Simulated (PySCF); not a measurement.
**C₂H₁₂O₂SSi₃ (SMILES CS(=O)(=O)C([SiH3])([SiH3])[SiH3]): density, localisation and related maps**

| atom | x (Å) | y (Å) | z (Å) |
| --- | --- | --- | --- |
| C | 2.2950 | -0.5945 | 0.4228 |
| S | 1.1196 | 0.4125 | -0.5455 |
| O | 1.2157 | -0.0613 | -1.9092 |
| O | 1.4649 | 1.7925 | -0.3103 |
| C | -0.5453 | 0.1106 | -0.0438 |
| Si | -1.3628 | 1.7176 | -0.6720 |
| Si | -0.6280 | -0.0703 | 1.8343 |
| Si | -0.9709 | -1.4077 | -1.1126 |
| H | 1.9678 | -1.6260 | 0.4057 |
| H | 2.3462 | -0.2074 | 1.4321 |
| H | 3.2552 | -0.4966 | -0.0708 |
| H | -2.8088 | 1.4545 | -0.6175 |
| H | -1.0467 | 2.8254 | 0.2260 |
| H | -0.9766 | 1.9981 | -2.0496 |
| H | -0.0870 | -1.3781 | 2.2371 |
| H | -2.0318 | 0.0141 | 2.2383 |
| H | 0.1462 | 0.9828 | 2.4962 |
| H | -1.1844 | -1.1003 | -2.5180 |
| H | 0.0507 | -2.4395 | -0.9149 |
| H | -2.2240 | -1.9155 | -0.5313 |

Geometry: GFN2-xTB.

Method: PySCF 2.14.0, PBE0/pcSseg-1, SCF density, gas phase, non-relativistic.

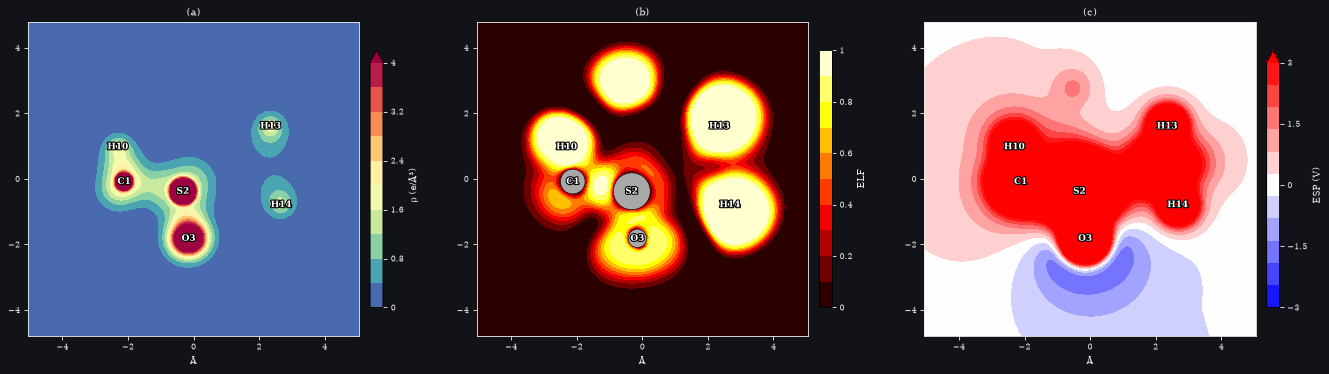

Figure 1. (a) electron density; (b) ELF; (c) molecular electrostatic potential on the plane of atoms C1, S2 and O3. Grey discs cover the atomic cores in the ELF map.

> Describe what can be read from this map.

- Atoms in the plane: C, S, O and H.
- S–O (1.45 Å): ρ at the midpoint is about 2.3 e/Å³; the ELF peaks at about 0.80 between the atoms; a short, strongly polar bond.
- C–H (1.08 Å): the density is about 2 e/Å³ at the midpoint; the ELF climbs to about 1 towards the hydrogen, as it does in any bond to H; an ordinary covalent bond to hydrogen.
- C–S (1.83 Å): the density is about 1.3 e/Å³ at the midpoint; the ELF peaks at about 0.95 between the atoms (localised, covalent bonding).
- The ELF also peaks beside O3, away from the bonds: lone-pair regions.
- In this plane, outside the dense part of the molecule, the potential is most negative (−1.7 V) near O3.

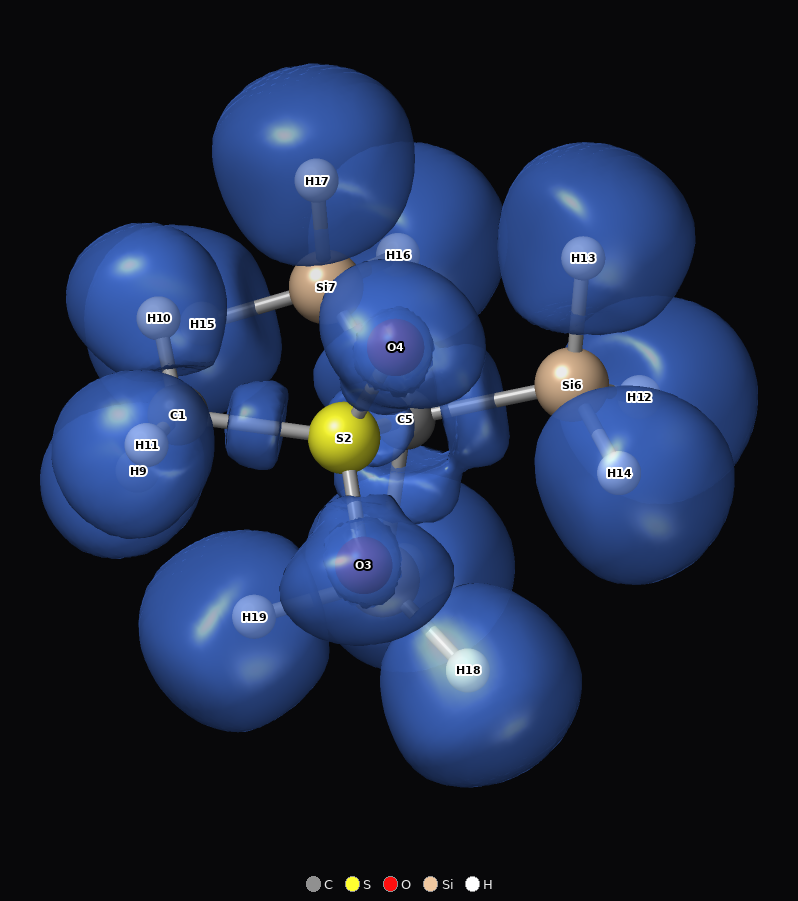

Figure 2. Isosurface of the electron localisation function at 0.75 (blue), seen at a tilt. Only the valence region is drawn (cores and ρ < 0.01 e/Å³ removed).

> Describe the localisation domains.

The ELF exceeds this value in two regions between bonded C–S atoms (shared pairs), twelve regions around hydrogen nuclei, one region on C in which the atom's valence shell and bonds are merged, one region on O in which the atom's valence shell and bonds are merged and one region wrapped around O (its lone pairs, merged into a ring or cap). Profiles from the grid: S–O (1.44 Å): the ELF peaks at about 0.80 between the atoms (a polar covalent bond). C–S (1.76 Å): the ELF peaks at about 0.90 between the atoms (a shared electron pair).

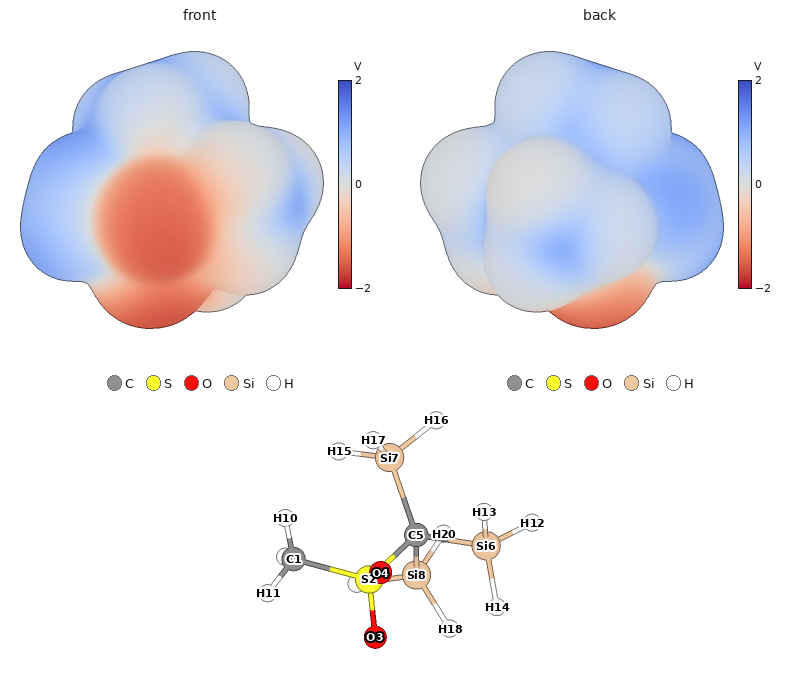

Figure 3. The molecular electrostatic potential painted on the density surface at 0.001 e/bohr³, seen from the front and from behind; the colour scale runs from red (negative) to blue (positive). The bare structure is drawn below in the same view.

> Describe the electrostatic potential map.

The most negative region (about −1.5 V) lies over O3 and O4, the most positive (about +1.1 V) over Si7 and H10.

> How polar is the molecule by this calculation?

Its dipole moment is 3.47 D.

Timing: the PBE0/pcSseg-1 NMR shielding run behind this (20 atoms in its input) took 65 s of wall time on one thread of Arm Neoverse V2, with a peak memory of 1.1 GiB. The host was shared with other jobs, which can slow a run.
